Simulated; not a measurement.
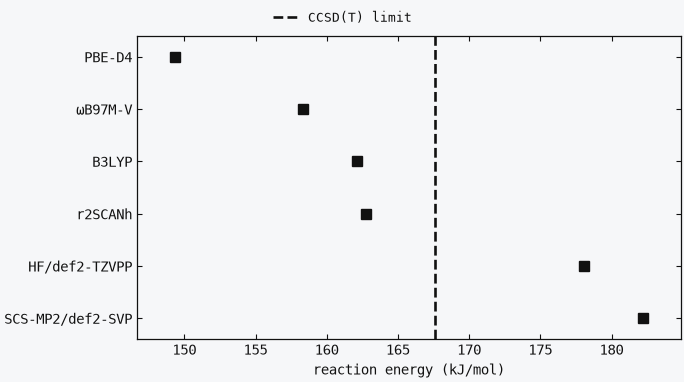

Electronic reaction energy of C₂H₅AlF₂O (CC[O][Al]([F])[F]) → C₂H₅AlF₂O ([OH][Al]([F])[CH2]CF) (SMILES in brackets) at several levels (functionals in def2-TZVPP unless a basis is named), isolated molecules at PBE0-D4 triple-zeta geometries, minima by their frequencies, no zero-point or thermal terms. The line is frozen-core CCSD(T) at the basis limit (MP2 extrapolated from triple and quadruple zeta, plus CCSD(T) less MP2 in a smaller set). No dispersion term is added to B3LYP and r2SCANh. The distance of SCS-MP2/def2-SVP to the limit includes basis error.

Question: Which level comes closest to the line (CCSD(T) limit), and which misses most?

Answer: Closest r2SCANh (162.7 kJ/mol), against 167.6 kJ/mol; farthest PBE-D4 (149.3 kJ/mol).

Question: Give the values.

Answer:
```
           level  kJ/mol  less CCSD(T) limit
          PBE-D4   149.3               −18.3
         ωB97M-V   158.3                −9.3
           B3LYP   162.1                −5.5
         r2SCANh   162.7                −4.9
   HF/def2-TZVPP   178.0                10.4
SCS-MP2/def2-SVP   182.2                14.6
   CCSD(T) limit   167.6                 0.0
```

Known limits of this run: one conformer of each flexible molecule.
